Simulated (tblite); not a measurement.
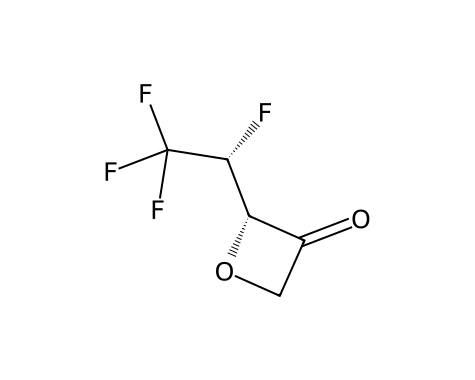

Figure made from data computed with tblite.

Skeletal drawing of a molecule.

**Give its SMILES.**

O=C1CO[C@@H]1[C@@H](F)C(F)(F)F

**What is the molecular formula?**

C5H4F4O2.

**An optimisation with GFN2-xTB gave a structure of which point group?**

C1.

Time and hardware: the GFN2-xTB harmonic vibrations run behind this (15 atoms in its input) took 0.85 s on one thread of Arm Neoverse N1, with a peak memory of 0.18 GiB. The host was shared, so the time is rough.
